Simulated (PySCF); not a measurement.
C2H9BrO2Si2

The calculation's input:

```
{"job": {"kind": "uv", "xc": "wB97X-D", "basis": "def2-SVPD", "nstates": 8, "ntriplets": 3}, "charge": 0, "multiplicity": 1}
C     -2.942201    -1.325798     0.453059
O     -1.575105    -1.162101     0.253026
Si    -0.863306    -0.105855    -0.718261
Br    -1.453689     1.945814    -0.147672
O      0.676591    -0.355138    -0.388556
C      1.791718     0.426151    -0.761244
Si     2.743222     0.870124     0.837587
H     -3.418797    -1.709971    -0.451944
H     -3.079116    -2.040989     1.263560
H     -3.416159    -0.377746     0.722932
H     -1.223918    -0.219610    -2.122641
H      2.392716    -0.168761    -1.454385
H      1.466956     1.318935    -1.302580
H      3.939403     1.609089     0.431108
H      1.868804     1.689977     1.672875
H      3.085283    -0.385177     1.504175
```

Command:

```sh
OMP_NUM_THREADS=1 python probes_run.py task.json out
```

Geometry: GFN2-xTB.

Computed with wB97X-D/def2-SVPD, SCF density, gas phase in PySCF 2.14.0.

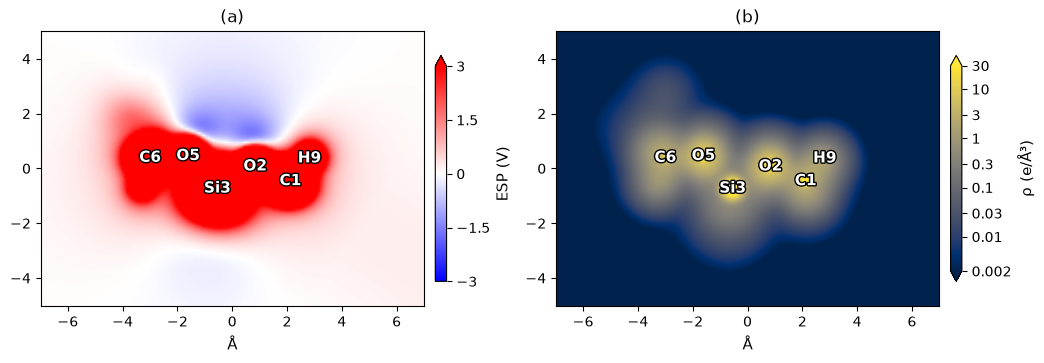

Figure 1. (a) molecular electrostatic potential; (b) electron density on the plane of atoms O2, Si3 and O5.

### Read the bonding off the picture.

- The plane passes through C, O, Si and H nuclei.
- C–O (1.39 Å): ρ at the midpoint is about 2.1 e/Å³, with its minimum of 1.7 e/Å³ about 0.5 Å from C.
- Si–O (1.59 Å): ρ at the midpoint is about 1.2 e/Å³.
- C–H (1.09 Å): ρ at the midpoint is about 2 e/Å³.
- In this plane, outside the dense part of the molecule, the potential is most negative (−1.6 V) near O2.

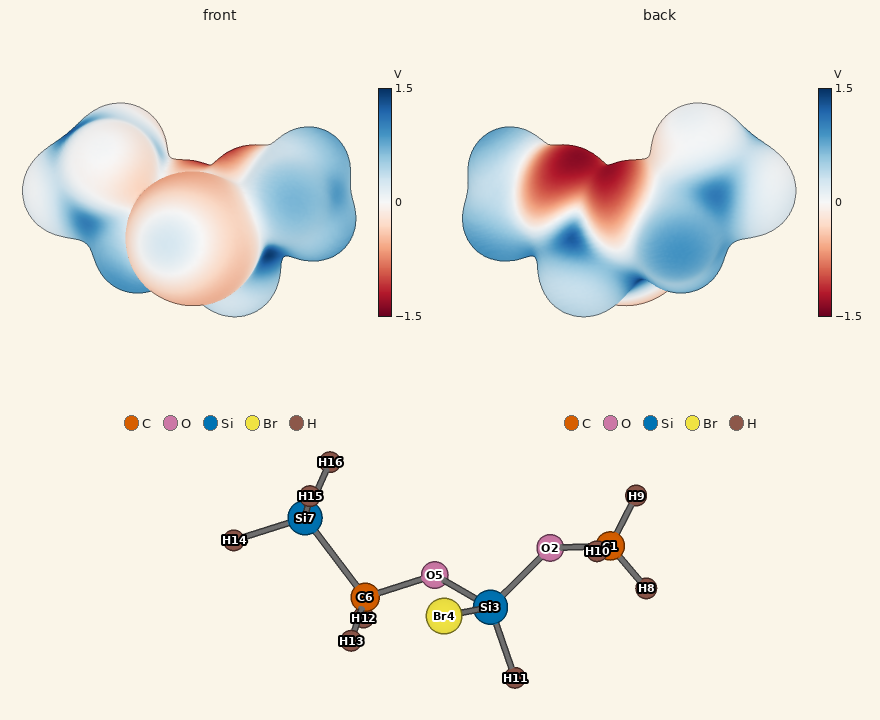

Figure 2. The molecular electrostatic potential painted on the density surface at 0.002 e/bohr³, seen from the front and from behind; the colour scale runs from red (negative) to blue (positive). The bare structure is drawn below in the same view.

### Which sites attract a positive test charge, and which a negative one?

A positive charge is drawn to the negative regions and a negative charge to the positive ones. The most negative region (about −1.3 V, or −30 kcal/mol for a unit charge) lies over O2 and O5, the most positive (about +1.3 V, or +30 kcal/mol for a unit charge) over Si3 and Si7. Br4 shows a σ-hole: about +0.2 V at the tip opposite its bond, against about −0.4 V, or −9 kcal/mol for a unit charge on its flanks.

Cost: the TDDFT wB97X-D/def2-SVPD run behind this (16 atoms in its input) needed 2 min (wall time) on one thread of Arm Neoverse V1, with a peak memory of 1.1 GiB. The host was shared with other jobs.
